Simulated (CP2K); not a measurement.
# The C K edge of chlorocyclopropane in the gas phase

Chlorocyclopropane (C₃H₅Cl) as a free molecule: its C 1s excitations, computed by linear-response time-dependent DFT in CP2K (PBE with 45 % exact exchange, aug-pc-1 basis) at a relaxed geometry; the core level is corrected by the GW2X method. Each line is drawn as a Gaussian of 0.5 eV full width. Dashed lines mark the ionisation thresholds.

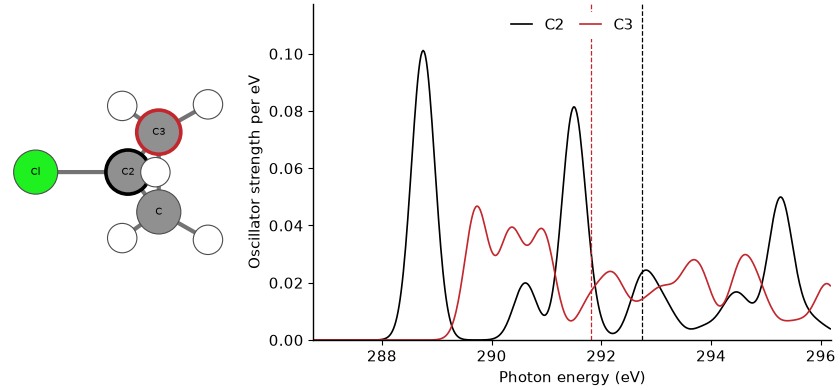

The first maxima lie at 288.8 eV for C2 (bonded to two C, Cl and H) and 289.7 eV for C3 (bonded to two C and two H). The level of C2 is the deepest: its ionisation energy, 292.7 eV, exceeds that of C3 by 0.9 eV. C3 stands for two atoms with the same bonds; the curves are for one atom. C 1s lines computed in this way lie anywhere from about right to 2.5 eV too high, depending on the molecule; vibrations are left out. Lines above the threshold stand for a continuum and depend on the basis set.

The run (CP2K, core-level spectrum, PBEh(45%), all-electron, C3H5Cl, 9 atoms, basis aug-pc-1) took 21 s on 2 threads of Arm Neoverse V2, shared host.
